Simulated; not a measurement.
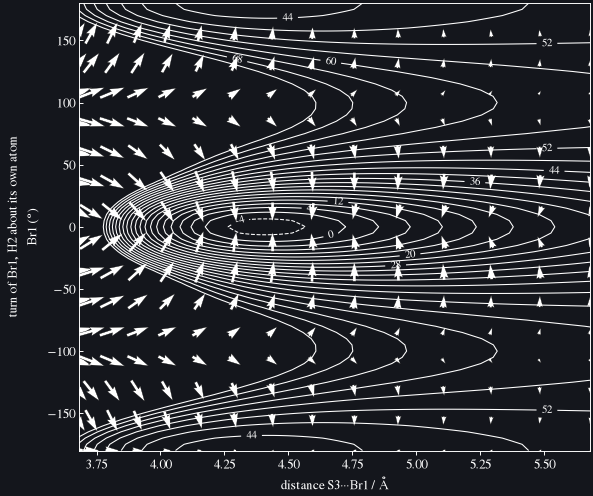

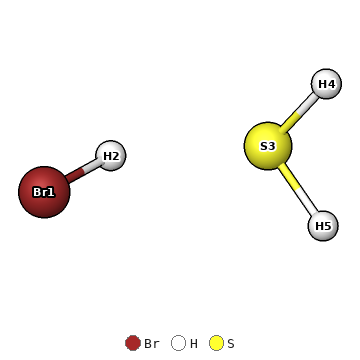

Energy landscape of the pair BrH···H₂S. The turn is about an axis along (0.52, −0.78, −0.35) in the frame of the relaxed pair, normal to the line between the partners. Coordinates scanned: (1) distance S3···Br1; (2) turn of Br1, H2 about its own atom Br1. The scan uses a 15 × 15 grid. Points are written as (first, second). All energies are given in meV relative to the lowest grid point. Theory: RHF/def2-TZVPD.

The picture shows contour lines labelled in meV (none above 72), arrows along the force (downhill), their lengths compressed. Between grid points the surface is interpolated. The second picture is the structure at the lowest point.

Question: Describe this landscape.

Answer: The lowest grid point is at (4.438 Å, −12°). The bottom of the well lies between grid points, at about (4.398 Å, 0°), about 5.9 meV lower on the interpolated surface. There is a further well near (4.291 Å, −180°) (42 meV above the lowest at that grid point). The highest grid point, (3.680 Å, −84°), lies 187 meV above the lowest. Round the minimum the two coordinates are nearly uncoupled.

The input of one point:

```yaml
crystal:
  periodic: [false, false, false]
  atoms:
    - { symbol: Br, position_ang: [-0.496893, 0.538398, -2.957878] }
    - { symbol: H, position_ang: [0.086028, 0.284306, -1.697949] }
    - { symbol: S, position_ang: [0.491677, -0.644982, 1.203634] }
    - { symbol: H, position_ang: [0.868935, 0.559215, 1.61753] }
    - { symbol: H, position_ang: [-0.739452, -0.533888, 1.689104] }
basis:
  gaussian: { orbitals: def2-TZVPD }
hamiltonian:
  xc: hf
output:
  forces: true
```

Time for the 225 points that were run: 17 min on 1 thread of Arm Neoverse N1, with other jobs on the host.
